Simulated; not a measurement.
# Y2N monolayer: from the cell to its phonons

Wanted: vibrations and spectra of Y2N monolayer; the cell is already relaxed. After the zone centre comes a 6×6×1 q mesh on a 18×18×1 k mesh.

Main program and level: unnamed code; DFT LDA, scalar-relativistic, plane waves, PAW.

**1. Set-up**

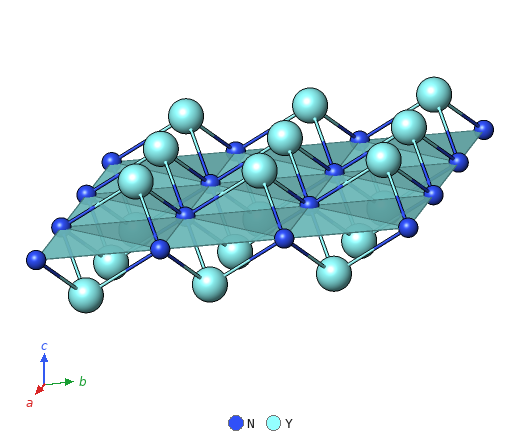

Start, viewed slightly off an axis; nitrogen blue, yttrium teal. 3×3×1 cells are drawn. Some periodic images of atoms are drawn too.

The cell holds 3 atoms: 1 N and 2 Y. Its edges and angles: a = 3.368 Å, b = 3.368 Å, c = 28.600 Å, α = 90.0°, β = 90.0°, γ = 120.0°. Vacuum lies along c.

**2. Zone-centre response**

The cell comes from relaxations at this level that are not shown. The zone centre comes first: it holds the modes that light can see, as far as symmetry allows. No field response is asked, since the mesh shows no gap.

Input file input.yaml:

```yaml
crystal:
  lattice:
    - [3.3684482557, 0.0, 0.0]
    - [-1.6842241279, 2.9171617608, 0.0]
    - [0.0, 0.0, 28.6]
  atoms:
    - { symbol: "N", position: [0.0, 0.0, 0.3496503497] }
    - { symbol: "Y", position: [0.3333333333, 0.6666666667, 0.3957803766] }
    - { symbol: "Y", position: [0.6666666667, 0.3333333333, 0.3035203227] }
  periodic: [true, true, false]
kpoints:
  mp_grid: { grid: [18, 18, 1] }
hamiltonian:
  xc: lda
scf:
  occupations: { method: methfessel_paxton, width: 0.15 }
output:
  eigenvalues: true
phonons:
  method: dfpt
```

The run is started by

```
dft run input.yaml --threads 8 --pin off --max-ram 14336MiB --backend cpu --events-out ev --progress --plain --runs-dir out
```

Numbers of over 12 decimals in the logs are rounded to 6 here.

The program printed:

```text
Warning: crystal.symmetry: narrowed to the stabiliser of the run's FFT grids — unitary ops 12 → 6. A phonons.method: dfpt run fills in the rows of the dynamical matrix that it does not solve by its symmetry operations, which is exact only for operations that map its FFT grids onto themselves: filled in by any other, the frequencies could depend on the order in which like atoms are typed, or, by more than the grids' own error, on where the crystal sits among the grids' points. Excluded: 6 operations. The run can therefore solve more perturbations, solve them on more k-points, or both, and cost more. [rest of the remark cut]
Engine: dft, aarch64-unknown-linux-gnu
Pseudopotentials: kind: paw
Pseudopotential: N, paw, valence charge 5, recommended cutoff 420 eV (normal), N.paw
Pseudopotential: Y, paw, valence charge 11, recommended cutoff 420 eV (normal), Y.paw
Functional definition: SPW92
  exchange = slater_x
  correlation = pw_c
Crystal: 3 atoms, lattice volume = 281.032 Å³
Basis set: ecut = 420 eV, 5555 PW (Γ), exchange–correlation on 48×48×384 points (8 copies of the dense FFT grid, shifted against one another)
Bands: 18, of which v1, the nominal top of the filled ones, is band 14 counted from 1 (13 counted from 0)
Symmetry: 12 space group operations
k-points: 91 of 324 (irreducible under 2 space group operations, time reversal used)
Non-local potential: N, projectors of the file, l = 0: 2, l = 1: 2, l = 2: 1
Non-local potential: Y, projectors of the file, l = 0: 3, l = 1: 2, l = 2: 2, l = 3: 1
PAW form: soft (Blöchl's): semilocal exchange-correlation on the pseudo side does not see the compensation charge
PAW frozen core: N, regenerated for the run's functional, and the local potential with it (the file was generated under x = pbe(κ = 0.804, μ = 0.219515), c = pbe(β = 0.066725))
PAW frozen core: Y, regenerated for the run's functional, and the local potential with it (the file was generated under x = pbe(κ = 0.804, μ = 0.219515), c = pbe(β = 0.066725))
PAW one-centre angular grid: N, 110 points (default); XC on 64 Gauss nodes
PAW one-centre angular grid: Y, 590 points (default); XC on 64 Gauss nodes
Initial density: superposition of atomic densities (neutral atoms: chi_scale 0, normalization atom), corrected by the library's trained network
Initial wavefunctions: pseudopotential atomic-orbital guess
Functional: x = slater, c = lda
SCF iter   1: F=—  HF=-7867.367968 eV  |F-HF|=—  |Δ(HF+E_count)|=         —  Δρ=4.34e-3  dr2=6.45e-2  ethr=1.77e-3  ⟨swp⟩=9.2  Hψ=11873  notcnv=0
preconditioner: auto → LDOS  [metal: Δε(μ)=0.046 eV  Ē_g=6.416 eV  σ=0.150 eV  W_gap=0.26  n_scr=16 (ndim 8)  ℏωp=7.3 eV  f_vac=0.713  D(μ)=2.86/eV (n_scr^D=12)  β→1.0]
SCF iter   2: F=—  HF=-7867.367649 eV  |F-HF|=—  |Δ(HF+E_count)|=   3.19e-4  S|Δr|=    0.00e0  Δρ=3.43e-3  dr2=3.73e-2  ethr=2.39e-4  ⟨swp⟩=3.8  Hψ=4204  notcnv=0
SCF iter   3: F=—  HF=-7867.360948 eV  |F-HF|=—  |Δ(HF+E_count)|=   6.70e-3  S|Δr|=    0.00e0  Δρ=8.72e-4  dr2=2.80e-3  ethr=1.38e-4  ⟨swp⟩=2.4  Hψ=2392  notcnv=0
SCF iter   4: F=—  HF=-7867.360854 eV  |F-HF|=—  |Δ(HF+E_count)|=   9.40e-5  S|Δr|=    0.00e0  Δρ=3.08e-4  dr2=3.57e-4  ethr=1.04e-5  ⟨swp⟩=3.3  Hψ=3296  notcnv=0
SCF iter   5: F=—  HF=-7867.360790 eV  |F-HF|=—  |Δ(HF+E_count)|=   6.46e-5  S|Δr|=    0.00e0  Δρ=6.59e-5  dr2=2.97e-5  ethr=1.32e-6  ⟨swp⟩=3.2  Hψ=3408  notcnv=0
SCF iter   6: F=—  HF=-7867.360791 eV  |F-HF|=—  |Δ(HF+E_count)|=   1.45e-6  S|Δr|=    0.00e0  Δρ=2.22e-5  dr2=3.27e-6  ethr=1.10e-7  ⟨swp⟩=3.3  Hψ=3237  notcnv=0
SCF iter   7: F=—  HF=-7867.360790 eV  |F-HF|=—  |Δ(HF+E_count)|=   7.94e-7  S|Δr|=    0.00e0  Δρ=6.52e-6  dr2=3.49e-7  ethr=1.21e-8  ⟨swp⟩=3.6  Hψ=3369  notcnv=0
SCF iter   8: F=—  HF=-7867.360790 eV  |F-HF|=—  |Δ(HF+E_count)|=   2.46e-7  S|Δr|=    0.00e0  Δρ=1.78e-6  dr2=1.37e-8  ethr=1.29e-9  ⟨swp⟩=2.9  Hψ=2854  notcnv=0
SCF iter   9: F=—  HF=-7867.360790 eV  |F-HF|=—  |Δ(HF+E_count)|=   1.05e-8  S|Δr|=    0.00e0  Δρ=4.72e-7  dr2=5.48e-10  ethr=5.08e-11  ⟨swp⟩=3.3  Hψ=3421  notcnv=0
SCF iter  10: F=—  HF=-7867.360790 eV  |F-HF|=—  |Δ(HF+E_count)|=   1.08e-9  S|Δr|=    0.00e0  Δρ=7.21e-8  dr2=1.60e-11  ethr=2.03e-12  ⟨swp⟩=3.7  Hψ=4078  notcnv=0
SCF iter  11: F=-7867.360790 eV  HF=-7867.360790 eV  |F-HF|=7.28e-12  |Δ(HF+E_count)|=  3.33e-10  S|Δr|=    0.00e0  Δρ=2.17e-8  dr2=1.39e-12  ethr=1.00e-12  ⟨swp⟩=12.6  Hψ=11613  notcnv=0
SCF 1 converged in 11 iterations: F = -7867.360790 eV  dr2 = 1.39e-12
  greatest PAW one-centre occupation: 0.992 electrons in one spin orbital (limit 2), on the Y atom at site 2 (counted from 0), in its partial waves of l = 0
DFPT response loops at Γ: preconditioner auto → none (partly filled bands, converged f_vac=0.707); β = 0.50; Broyden in place of MSR1
SCF converged after 11 iterations
Stability not checked: this state was not tested for a lower state beside it, because cold or Methfessel-Paxton smearing, or corrected tetrahedra, fill the levels in a way that the test cannot read (fill_not_monotonic; see scf.lower_state_search)
Free energy (F): -7867.360790 eV
Harris-Foulkes:  -7867.360790 eV  (|F-HF|=7.28e-12)
Internal energy: -7867.361734 eV  (E = F + TS)
E sigma→0 (E₀):  -7867.361026 eV
Entropy (-TS):   0.000944 eV (0.315 meV/atom)
Fermi energy:    -4.167377 eV
--- Per-component energies (eV) ---
  E_band       = -604.851533
  E_kinetic    = 746.713873
  E_local      = -39173.999426  (includes V_loc(G=0)·N_el)
  E_nonlocal   = 155.404945
  E_hartree    = 19137.951329
  E_xc         = -404.856528
  E_vxc        = -475.684725  (∫ρ·V_xc dr)
  E_paw        = -5566.718181  (= ΣΔE_a)
  E_vpaw       = -133.188928  (= ΣTr[D̂ρ^β])
  E_aug_tail   = 0.000092  (compensation charges beyond the density's cutoff)
  E_ewald      = 17237.402947
  E_core_change = 0.739216  (= ΣΔE_core)
  E_smearing   = 0.000944  (= −TS)
  E_closure    = 0.000000  (closes the sum)
  Σ components = -7867.360790   (vs F -7867.360790, Δ=0.00e0)
--- Band table (eV; the first three rows and the last of 91) ---
  k-point 0: bands = [... 10 lower, -7.8027, -7.8027, -5.8674, -4.7519, -3.3933, -2.4253, -2.4253, -1.9095]
  k-point 1: bands = [... 10 lower, -7.8958, -7.7926, -5.7452, -4.7549, -3.3435, -2.7868, -2.3569, -1.7153]
  k-point 2: bands = [... 10 lower, -8.1031, -7.7666, -5.4604, -4.7546, -3.3686, -3.1544, -2.1592, -1.6989]
  k-point 90: bands = [... 10 lower, -8.1209, -7.8752, -4.3801, -3.9498, -3.6402, -3.1733, -1.3579, -1.1771]
--- Phonons (Γ-DFPT): 6 representative perturbations + reference, on 91 of 324 k-points (Σ response iterations 27) ---
  ASR residual: 6.408e-5 → 0.000e0 eV/Å²; symmetrization residual: 1.301e-5 eV/Å²
  The last average, over the group as it would stand without the narrowing to the FFT grids, took up to 3.067e-7 eV/Å² of the zone centre's force constants
  ASR residual per site (eV/Å²): 6.41e-5 1.01e-5 1.06e-5
  Γ frequencies (cm⁻¹): 0.00 0.00 0.00 137.52 137.52 202.50 336.71 429.21 429.21
  non-analytic LO–TO correction: not included (Born effective charges unavailable; polar crystals: no LO–TO splitting at Γ)
```

The job ended after 46 s (8 threads of Arm Neoverse V2, shared host; peak memory 1.8 GiB; 5.5 min of CPU time).

This step gave:

```
gap on the k-mesh                                       : 0 eV
sum-rule residual before enforcement                    : 6.41e-5 eV/Å²
point group                                             : -3m
area per atom                                           : 3.275 Å²
highest optical mode at the zone centre (no LO-TO term) : 429.2 cm⁻¹
lowest optical zone-centre mode                         : 137.5 cm⁻¹
```

Patterns of degenerate modes are one choice out of their space. The modes at Γ (shares of kinetic energy by element, %):

```csv
mode,frequency (cm⁻¹),symmetry,N %,Y %
1,0.0,acoustic,7,93
2,0.0,acoustic,7,93
3,0.0,acoustic,7,93
4,137.5,Eg,0,100
5,137.5,Eg,0,100
6,202.5,A1g,0,100
7,336.7,A2u,93,7
8,429.2,Eu,93,7
9,429.2,Eu,93,7
```

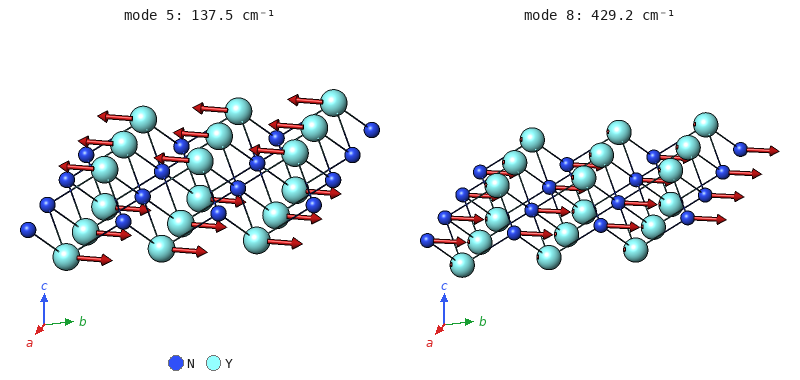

Displacement patterns of modes 5 and 8 at Γ; arrows are exaggerated. 3×3×1 cells are drawn. Some periodic images of atoms are drawn too.

Before it was imposed, the acoustic sum rule was missed by 6.4e-5 eV/Å². Small misses are needed for a sound result but don't prove that mesh and cutoff are converged. The lowest optical mode is real, 138 cm⁻¹.

**3. Response at finite wavevector**

Stability and thermal properties need the whole zone. Linear response on a 6×6×1 q mesh gives force constants as far as a supercell of that size would.

input.yaml, as its differences from that of step 2:

```diff
@@ -20 +20,10 @@
   method: dfpt
+  qmesh: [6, 6, 1]
+  temperatures: { t_max: 1000, t_step: 50 }
+  qpath:
+    path:
+      - [0.0, 0.0, 0.0]
+      - [0.5, 0.0, 0.0]
+      - [0.33333333, 0.33333333, 0.0]
+      - [0.0, 0.0, 0.0]
+    npoints: 10
```

The program printed:

```text
[...]
Crystal: 3 atoms, lattice volume = 281.032 Å³
Basis set: ecut = 420 eV, 5555 PW (Γ), exchange–correlation on 48×48×384 points (8 copies of the dense FFT grid, shifted against one another)
Bands: 18, of which v1, the nominal top of the filled ones, is band 14 counted from 1 (13 counted from 0)
Symmetry: 12 space group operations
k-points: 37 of 324 (irreducible under 6 space group operations, time reversal used)
[...]
SCF iter   1: F=—  HF=-7867.367915 eV  |F-HF|=—  |Δ(HF+E_count)|=         —  Δρ=4.34e-3  dr2=6.48e-2  ethr=1.77e-3  ⟨swp⟩=9.2  Hψ=4860  notcnv=0
[...]
SCF iter  11: F=-7867.360790 eV  HF=-7867.360790 eV  |F-HF|=1.27e-11  |Δ(HF+E_count)|=  5.09e-11  S|Δr|=    0.00e0  Δρ=2.23e-8  dr2=1.36e-12  ethr=1.00e-12  ⟨swp⟩=12.3  Hψ=4665  notcnv=0
SCF 1 converged in 11 iterations: F = -7867.360790 eV  dr2 = 1.36e-12
[...]
phonons: the bands overlap, so this run is a metal and interpolates without the dipole-dipole term. If the crystal is really an insulator or semiconductor, its LO-TO splitting is missing
NSCF: frozen V_eff on 37 k-points
WARN: eigensolver did not converge in 4 slots of this pass, the one above among them; of largest residual over every band (k=18): 1 band(s) unlocked (lowest unlocked band 17, counted from 0; max residual 6.33e-4 eV among the unlocked bands, 6.33e-4 eV over every band); of lowest unlocked band (k=13): band 17
[...]
DFPT response loops at q = (0, 0, 0) (fractional): preconditioner auto → none (partly filled bands, converged f_vac=0.707); β = 0.50; Broyden in place of MSR1
[...]
SCF converged after 11 iterations
[...]
Free energy (F): -7867.360790 eV
[...]
Internal energy: -7867.361734 eV  (E = F + TS)
E sigma→0 (E₀):  -7867.361026 eV
Entropy (-TS):   0.000944 eV (0.315 meV/atom)
Fermi energy:    -4.167376 eV
[...]
--- Band table (eV; the first three rows and the last of 37) ---
  k-point 0: bands = [... 10 lower, -7.8027, -7.8027, -5.8674, -4.7519, -3.3933, -2.4253, -2.4253, -1.9095]
  k-point 1: bands = [... 10 lower, -7.8958, -7.7926, -5.7452, -4.7549, -3.3435, -2.7868, -2.3569, -1.7153]
  k-point 2: bands = [... 10 lower, -8.1031, -7.7666, -5.4604, -4.7546, -3.3686, -3.1544, -2.1592, -1.6989]
  k-point 36: bands = [... 10 lower, -8.3589, -7.7555, -3.7762, -3.7762, -3.7749, -2.8094, -1.3330, -1.3330]
--- Phonons (Γ-DFPT): 6 representative perturbations + reference (Σ response iterations 25) ---
  ASR residual: 6.452e-5 → 0.000e0 eV/Å²; symmetrization residual: 1.646e-6 eV/Å²
[...]
ASR residual per site (eV/Å²): 6.45e-5 2.26e-5 2.29e-5
  Γ frequencies (cm⁻¹): 0.00 0.00 0.00 137.52 137.52 202.50 336.71 429.21 429.21
--- Phonons (arbitrary-q DFPT): 7 irreducible q on the 6×6×1 mesh ---
  q = [0.0000, 0.0000, 0.0000] (star 1, of the zone-centre solve; hermiticity 3.74e-7, symmetrization 6.19e-11, taken by the last average 3.05e-8): -0.00 0.00 0.00 137.52 137.52 202.50 336.71 429.21 429.21
  q = [0.0000, 0.1667, 0.0000] (star 6, 9 solved perturbations on 171 of 324 k-point pairs; hermiticity 5.21e-7, symmetrization 1.74e-10, taken by the last average 6.39e-8): 35.82 64.79 102.18 141.05 153.08 204.06 338.47 424.03 430.27
[...]
q = [0.1667, 0.1667, 0.0000] (star 6, 6 solved perturbations in 1485 linear systems a pass and spin channel, the states on 324 of 324 k-point pairs; hermiticity 5.08e-7, symmetrization 1.25e-10, taken by the last average 1.46e-7): 81.33 104.69 138.01 156.63 176.33 202.58 378.02 424.74 438.23
[...]
sum rule: each row above includes the acoustic sum rule's correction from the zone centre's row sums; it moved no ω² by more than (1.12 cm⁻¹)²
  mesh force constants: q→R imaginary residual 1.62e-18; ASR residual 6.452e-5 → 0.000e0 eV/Å²; symmetrization residual 3.553e-15 eV/Å²
  interpolated dispersion: 31 rows × 9 modes
  density of states and harmonic sums: on the 24×24×1 q-mesh, interpolated from the force constants of a 6×6×1 supercell (no non-analytic term)
  largest difference from the sums on the solved wave vectors: F 2.65e-2 eV, S 3.32e-5 and C_V 6.73e-6 eV/K
  zero-point energy: 0.131663 eV/cell   skipped modes (ω ≤ 0): 3   left out of the sums: 5.79e-4 of the cell's modes: C_V's classical limit lies that fraction below 3 k_B per atom; for a crystal, a wire or a layer, F and S can be off by more, and a phonons.interpolated_qmesh denser along its periods is the remedy for the sampling
```

Elapsed: 12 min, on 8 threads; peak memory 3.5 GiB.

Numbers from this step:

- sum-rule residual before enforcement: 6.45e-5 eV/Å²
- lowest frequency on the path: 0 cm⁻¹
- highest frequency on the path or at a solved wavevector: 448 cm⁻¹
- mean frequency: 236.1 cm⁻¹
- lowest mode on the q mesh (acoustic modes at Γ apart): 35.82 cm⁻¹
- zero-point energy per atom: 43.89 meV
- heat capacity at 300 K: 21.93 J/(mol atoms K)
- vibrational entropy at 300 K: 27.90 J/(mol atoms K)
- edges of the widest gap between branches, on path and mesh: 219.5, 333 cm⁻¹

Frequencies (cm⁻¹) solved at each irreducible wavevector; negative means imaginary. Frequencies by wavevector, by row:

```csv
q in reciprocal lattice units,star,mode 1,mode 2,mode 3,mode 4,mode 5,mode 6,mode 7,mode 8,mode 9
0 0 0,1,0,0,0,137.5,137.5,202.5,336.7,429.2,429.2
0 0.1667 0,6,35.8,64.8,102.2,141.1,153.1,204.1,338.5,424,430.3
0 0.3333 0,6,99.8,111.4,146.9,148.3,187.7,207.1,379.4,431.4,432.9
0 -0.5 0,3,117.5,134,136.1,145.7,177.2,211.4,384.8,431.2,443.2
0.1667 0.1667 0,6,81.3,104.7,138,156.6,176.3,202.6,378,424.7,438.2
0.1667 0.3333 0,12,127.3,133.1,141.8,163.1,186.3,209.6,391.8,434.3,444.9
0.3333 0.3333 0,2,137.6,137.6,164.9,176.6,176.6,219.5,394.8,441.7,441.7
```

Interpolated from a 6×6×1 q mesh. The phonon branches at the labelled points (cm⁻¹):

```csv
point,branch 1,branch 2,branch 3,branch 4,branch 5,branch 6,branch 7,branch 8,branch 9
Γ,0,0,0,138,138,202,337,429,429
M,118,134,136,146,177,211,385,431,443
K,138,138,165,177,177,220,395,442,442
Γ,0,0,0,138,138,202,337,429,429
```

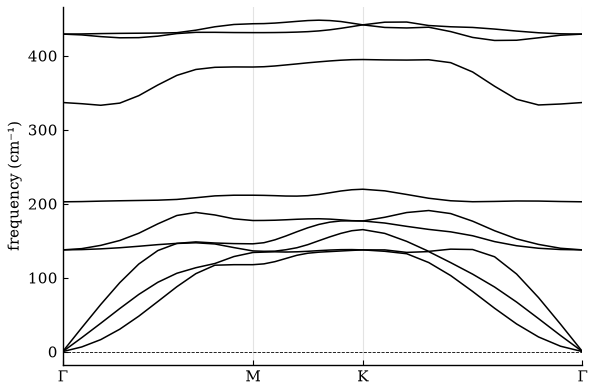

Phonon branches along the path.

(Part 1 of 2 ends here.)

[Logs are printed without paths, hosts, clocks, repeated set-up lines and the standing remarks that a program may print on its own settings, such as how far it seeks lower states.]

[Hosts, paths, dates, database ids (printed as entryN), source tags and the programs' standing remarks are cut or masked in the printed files.]
